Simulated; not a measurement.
# ClGeH$_{3}$O: what the fields show

The calculation's input:

```
crystal:
  periodic: [false, false, false]
  atoms:
    - { symbol: Ge, position_ang: [0.0, 0.0, 0.0] }
    - { symbol: H, position_ang: [0.7476, 0.0, 1.5822] }
    - { symbol: Cl, position_ang: [2.3434, 0.0, 0.6042] }
    - { symbol: O, position_ang: [-0.8337, 1.4443, -0.5894] }
    - { symbol: H, position_ang: [-1.7915, 1.2136, -0.8118] }
    - { symbol: H, position_ang: [-0.73, -1.2648, -0.5162] }
basis:
  gaussian: { orbitals: def2-SVP }
hamiltonian:
  xc: pbe
  dispersion: d4
relax:
  f_tol: 0.15
  max_steps: 25
  restrain:
    - { distance: [1, 2], at: 2.57, k: 30.0 }
    - { distance: [0, 1], at: 1.55, k: 30.0 }
    - { distance: [0, 2], at: 2.22, k: 30.0 }
output:
  orbitals: {}
```

Command:

```sh
dft run input.yaml --threads 1 --pin off --max-ram 2048MiB --backend cpu --events-out ev --progress --plain --runs-dir out
```

The fields are those of the run's last geometry, not of the input's.

Not at a stationary point (largest force 1.0 eV/Å).

Theory: RKS PBE-D4/def2-SVP.

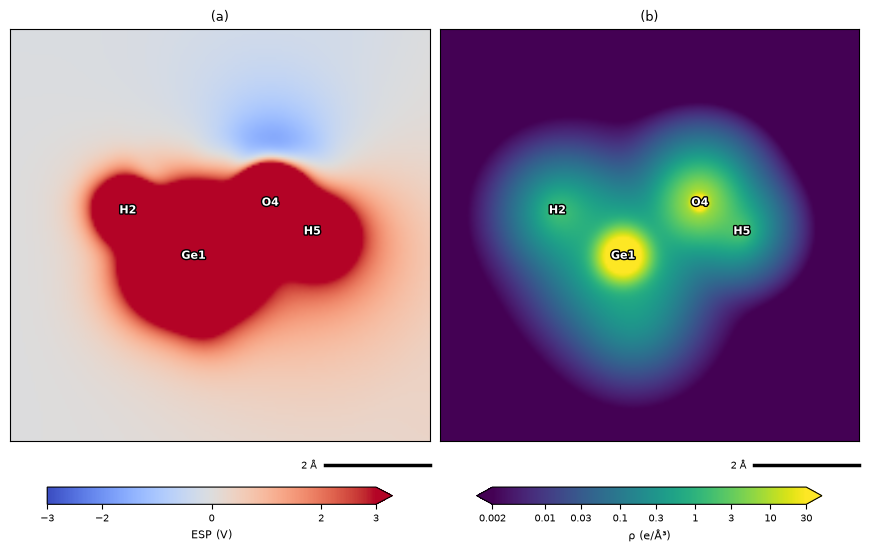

Figure 1. (a) molecular electrostatic potential; (b) electron density on the plane of atoms Ge1, O4 and H5.

> What do the fields say about this system?

- The plane passes through Ge, H and O nuclei.
- Ge–O (1.79 Å): ρ at the midpoint is about 0.94 e/Å³.
- O–H (0.97 Å): ρ at the midpoint is about 3.6 e/Å³.
- Ge–H (1.53 Å): the density is about 1.1 e/Å³ at the midpoint.
- In this plane, outside the dense part of the molecule, the potential is most negative (−1.6 V) near O4.

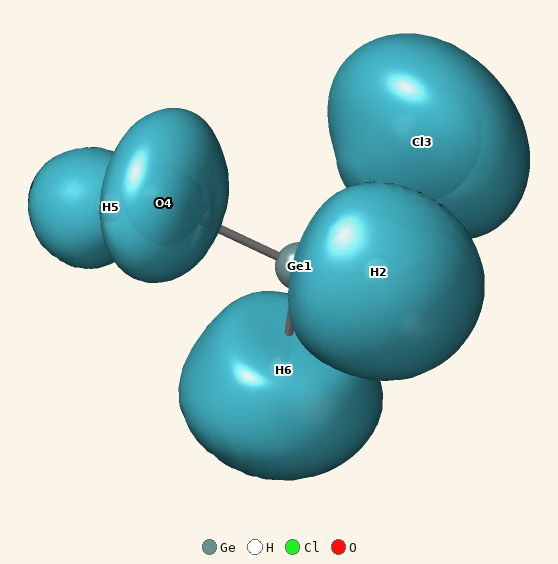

Figure 2. Isosurface of the ELF at 0.75 (cyan), seen across its widest extent. Core shells and regions of very low density are left out.

> Describe the localisation domains.

The surface consists of two regions around hydrogen nuclei, one region wrapped around Cl (its valence shell) and one joined region spread over several atoms (H, O), in which their bonds and any lone pairs are merged. Along the contacts the grid gives the following. Ge–O (1.79 Å): the ELF peaks at about 0.85 in the valence shell of O, 0.6 Å from its nucleus, and is about 0.35 at the midpoint. Ge–Cl (2.20 Å): the ELF peaks at about 0.85 in the valence shell of Cl, 0.9 Å from its nucleus, and is about 0.60 at the midpoint.

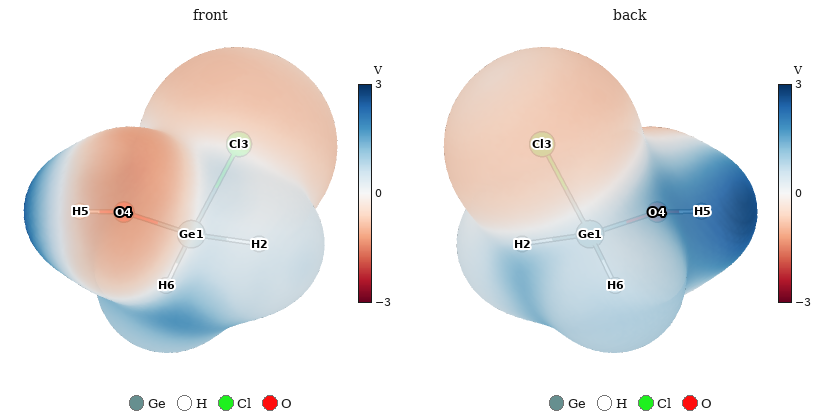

Figure 3. The electrostatic potential painted on the density surface at 0.002 e/bohr³, seen from the front and from behind; red is negative and blue positive.

> Describe the electrostatic potential map.

The most negative region (about −1.3 V, or −30 kcal/mol for a unit charge) lies over O4, the most positive (about +2.7 V, or +62 kcal/mol for a unit charge) over H5. O4 is a likely acceptor of a hydrogen bond.

Cost: the PBE-D4/def2-SVP relaxation behind this (6 atoms in its input) took 23 s (wall time) on one thread of Arm Neoverse V1, with a peak memory of 0.14 GiB. The host was shared, so the time is rough. The program was a development build.
